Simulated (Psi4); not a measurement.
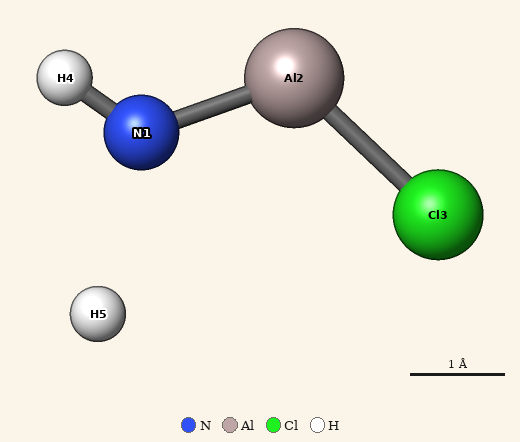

**Figure 1.** The input geometry (ball-and-stick view, seen at an oblique angle; atoms are numbered from 1 in the order of the input). Sticks mark near contacts. Bond lengths as drawn: Al–Cl 2.12 Å, Al–N 1.76 Å and H–N 1.01 Å.

Excited-state calculation, with input and output: AlNH$_{2}$Cl (part 1 of 2)

AlNH$_{2}$Cl, multiplicity 2, computed with CIS/aug-pcseg-0, UHF (Psi4 1.11).

A bond length was changed on purpose from its optimised value.

## Input (alclh2n.py)
```python
import psi4

psi4.set_memory(1600000000)
psi4.set_num_threads(1)
psi4.set_output_file('output.dat', False)

with open('alclh2n.xyz') as f:
    atoms = ''.join(f.readlines()[2:])
geom = psi4.geometry('0 2\n' + atoms + 'symmetry c1\nno_reorient\nno_com')

options = {'basis': 'aug-pcseg-0', 'reference': 'uhf', 'scf_type': 'df', 'tdscf_states': 10, 'tdscf_tda': True}
psi4.set_options(options)

energy_value, wavefunction = psi4.energy('td-hf', molecule=geom, return_wfn=True)
print(f'total energy {energy_value:.8f} hartree = {energy_value * 27.211386:.5f} eV')
for k, v in sorted(psi4.core.scalar_variables().items()):
    print(f'{k:45s} {v:18.10f}')
```

## File alclh2n.xyz
```
5
AlClH2N
N     -0.682206     0.640707     0.751941
Al     0.269794    -0.112593     2.033041
Cl     1.774194    -1.470693     1.424741
H     -1.426406     1.302307     0.900441
H     -0.416600     0.282700    -1.215900
```

Machine: 1 thread of Intel Xeon (Sapphire Rapids), 16 GiB of memory available, shared host.

Command:
```bash
python alclh2n.py
```

## Output
```
Psi4 1.11 release

   => Loading Basis Set <=

    Name: AUG-PCSEG-0
    Role: ORBITAL
    Keyword: BASIS

         ---------------------------------------------------------
                                   SCF
                              UHF Reference
                        1 Threads,   1525 MiB Core
         ---------------------------------------------------------

  ==> Geometry <==

    Molecular point group: c1
    Full point group: C1

    Geometry (in Angstrom), charge = 0, multiplicity = 2:

       Center              X                  Y                   Z               Mass
    ------------   -----------------  -----------------  -----------------  -----------------
         N           -0.682206000000     0.640707000000     0.751941000000    14.003074004430
         AL           0.269794000000    -0.112593000000     2.033041000000    26.981538530000
         CL           1.774194000000    -1.470693000000     1.424741000000    34.968852682000
         H           -1.426406000000     1.302307000000     0.900441000000     1.007825032230
         H           -0.416600000000     0.282700000000    -1.215900000000     1.007825032230

  Running in c1 symmetry.

  Rotational constants: A =      0.21261  B =      0.05306  C =      0.04246 [cm^-1]
  Rotational constants: A =   6373.86339  B =   1590.56330  C =   1272.91539 [MHz]
  Nuclear repulsion =  116.579880522114948

  Charge       = 0
  Multiplicity = 2
  Electrons    = 39
  Nalpha       = 20
  Nbeta        = 19

  ==> Algorithm <==

  SCF Algorithm Type is DF.
  DIIS enabled.
  MOM disabled.
  Fractional occupation disabled.
  Guess Type is SAD.
  Energy threshold   = 1.00e-06
  Density threshold  = 1.00e-06
  Integral threshold = 1.00e-12

  ==> Primary Basis <==

  Basis Set: AUG-PCSEG-0
    Blend: AUG-PCSEG-0
    Number of shells: 31
    Number of basis functions: 53
    Number of Cartesian functions: 53
    Spherical Harmonics?: true
    Max angular momentum: 1

   => Loading Basis Set <=

    Name: (AUG-PCSEG-0 AUX)
    Role: JKFIT
    Keyword: DF_BASIS_SCF

  ==> Integral Setup <==

  DFHelper Memory: AOs need 0.009 GiB; user supplied 1.118 GiB.
  SCF_SUBTYPE=INCORE selected. In-core MEM_DF algorithm will be used.
  Using in-core AOs.

  ==> MemDFJK: Density-Fitted J/K Matrices <==

    J tasked:                   Yes
    K tasked:                   Yes
    wK tasked:                   No
    Memory [MiB]:              1144
    Algorithm:                 Core
    Schwarz Cutoff:           1E-12
    Mask sparsity (%):       2.2784
    Fitting Condition:        1E-10

   => Auxiliary Basis Set <=

  Basis Set: (AUG-PCSEG-0 AUX)
    Blend: DEF2-UNIVERSAL-JKFIT
    Number of shells: 113
    Number of basis functions: 369
    Number of Cartesian functions: 443
    Spherical Harmonics?: true
    Max angular momentum: 4

  Minimum eigenvalue in the overlap matrix is 3.2113753757E-03.
  Reciprocal condition number of the overlap matrix is 4.9034939874E-04.
    Using symmetric orthogonalization.

  ==> Pre-Iterations <==

  SCF Guess: Superposition of Atomic Densities via on-the-fly atomic UHF (no occupation information).

   -------------------------
    Irrep   Nso     Nmo
   -------------------------
     A         53      53
   -------------------------
    Total      53      53
   -------------------------

  ==> Iterations <==

                           Total Energy        Delta E     RMS |[F,P]|

   @DF-UHF iter SAD:  -754.98931753058071   -7.54989e+02   0.00000e+00
   @DF-UHF iter   1:  -755.62969070794895   -6.40373e-01   1.28112e-02 ADIIS/DIIS
   @DF-UHF iter   2:  -755.57916229775492    5.05284e-02   1.44799e-02 ADIIS/DIIS
   @DF-UHF iter   3:  -755.90733704867603   -3.28175e-01   1.48443e-03 ADIIS/DIIS
   @DF-UHF iter   4:  -755.92531478277556   -1.79777e-02   1.30035e-03 ADIIS/DIIS
   @DF-UHF iter   5:  -755.93840379809217   -1.30890e-02   1.09417e-03 ADIIS/DIIS
   @DF-UHF iter   6:  -755.95727816619524   -1.88744e-02   4.71454e-04 ADIIS/DIIS
   @DF-UHF iter   7:  -755.95865468983220   -1.37652e-03   3.32248e-04 ADIIS/DIIS
   @DF-UHF iter   8:  -755.95951244752200   -8.57758e-04   1.00750e-04 ADIIS/DIIS
   @DF-UHF iter   9:  -755.95950521146142    7.23606e-06   1.15947e-04 ADIIS/DIIS
   @DF-UHF iter  10:  -755.95960548087385   -1.00269e-04   2.25854e-05 DIIS
   @DF-UHF iter  11:  -755.95960961819867   -4.13732e-06   7.14331e-06 DIIS
   @DF-UHF iter  12:  -755.95961010374901   -4.85550e-07   2.91886e-06 DIIS
   @DF-UHF iter  13:  -755.95961018958246   -8.58334e-08   1.26348e-06 DIIS
   @DF-UHF iter  14:  -755.95961020960306   -2.00206e-08   3.39246e-07 DIIS
  Energy and wave function converged.

  ==> Post-Iterations <==

   @Spin Contamination Metric:   7.146170758E-01
   @S^2 Expected:                7.500000000E-01
   @S^2 Observed:                1.464617076E+00
   @S   Expected:                5.000000000E-01
   @S   Observed:                5.000000000E-01

    Orbital Energies [Eh]
    ---------------------

    Alpha Occupied:

       1A   -104.760976     2A    -58.511473     3A    -15.575256
       4A    -10.414092     5A     -8.035733     6A     -8.031134
       7A     -8.031000     8A     -4.905735     9A     -3.304098
      10A     -3.299743    11A     -3.299386    12A     -1.079745
      13A     -1.031525    14A     -0.634673    15A     -0.536692
      16A     -0.482496    17A     -0.475241    18A     -0.470037
      19A     -0.395608    20A     -0.359231

    Alpha Virtual:

      21A      0.024112    22A      0.028227    23A      0.038744
      24A      0.056903    25A      0.068153    26A      0.082824
      27A      0.088933    28A      0.112063    29A      0.190690
      30A      0.200158    31A      0.208551    32A      0.210806
      33A      0.226788    34A      0.254532    35A      0.259253
      36A      0.272703    37A      0.298624    38A      0.325188
      39A      0.370739    40A      0.397920    41A      0.781933
      42A      0.810656    43A      0.927991    44A      0.981126
      45A      1.146243    46A      1.226093    47A      1.314282
      48A      1.413905    49A      1.444730    50A      1.489630
      51A      1.614379    52A      1.683820    53A      1.754521

    Beta Occupied:

       1A   -104.759833     2A    -58.504493     3A    -15.603463
       4A    -10.412890     5A     -8.032273     6A     -8.030446
       7A     -8.029734     8A     -4.894070     9A     -3.297292
      10A     -3.293309    11A     -3.288925    12A     -1.132456
      13A     -1.068518    14A     -0.649434    15A     -0.547016
      16A     -0.515203    17A     -0.476745    18A     -0.466032
      19A     -0.452883

    Beta Virtual:

      20A     -0.015960    21A      0.038655    22A      0.040101
      23A      0.049973    24A      0.067962    25A      0.074477
      26A      0.083876    27A      0.118441    28A      0.174400
      29A      0.193173    30A      0.209596    31A      0.211869
      32A      0.226615    33A      0.233152    34A      0.250166
      35A      0.256565    36A      0.287502    37A      0.304211
      38A      0.325550    39A      0.383171    40A      0.400684
      41A      0.803781    42A      0.836788    43A      0.937296
      44A      1.110458    45A      1.151380    46A      1.220993
      47A      1.287273    48A      1.414780    49A      1.448248
      50A      1.493728    51A      1.580305    52A      1.591789
      53A      1.722035

    Final Occupation by Irrep:
              A
    DOCC [    19 ]
    SOCC [     1 ]
    NA   [    20 ]
    NB   [    19 ]

  @DF-UHF Final Energy:  -755.95961020960306

   => Energetics <=

    Nuclear Repulsion Energy =            116.5798805221149479
    One-Electron Energy =               -1277.9900411012386030
    Two-Electron Energy =                 405.4505503695204425
    Total Energy =                       -755.9596102096031700

  UHF NO Occupations:
  HONO-2 :   18  A 1.9920677
  HONO-1 :   19  A 1.5520087
  HONO-0 :   20  A 1.0000000
  LUNO+0 :   21  A 0.4479913
  LUNO+1 :   22  A 0.0079323
  LUNO+2 :   23  A 0.0009473
  LUNO+3 :   24  A 0.0004973

Computation Completed

Properties will be evaluated at   0.000000,   0.000000,   0.000000 [a0]

Properties computed using the SCF density matrix

 Multipole Moments:

 ------------------------------------------------------------------------------------
     Multipole            Electronic (a.u.)      Nuclear  (a.u.)        Total (a.u.)
 ------------------------------------------------------------------------------------

 L = 1.  Multiply by 2.5417464519 to convert [e a0] to [Debye]
 Dipole X            :        -52.0440170           51.1174167           -0.9266002
 Dipole Y            :         39.4135145          -38.5419734            0.8715410
 Dipole Z            :       -104.1347120          105.0654807            0.9307687
 Magnitude           :                                                    1.5762304

 ------------------------------------------------------------------------------------

	total time  =          0 seconds =       0.00 minutes

******************************************************************************************
**********                               WARNING                                **********
**********       The names of excited state variables changed between 1.5       **********
**********     and 1.6. For a quick solution, remove the symmetry specifier     **********
**********   from the variable name. For full details, see 'Notes on Psivars'   **********
**********                        in the documentation.                         **********
******************************************************************************************

         ---------------------------------------------------------
                         TDSCF excitation energies
         ---------------------------------------------------------

  ==> Options <==

     Residual threshold  : 1.0000e-04
     Initial guess       : denominators
     Reference           : UHF
     Solver type         : TDA (Davidson)

  ==> Requested Excitations <==
```

Run time: the Psi4 run behind this (5 atoms in its input) needed 2.8 s of wall time on one thread of Intel Xeon Platinum 8488C (Sapphire Rapids). The machine was shared with other jobs, which can slow a run.
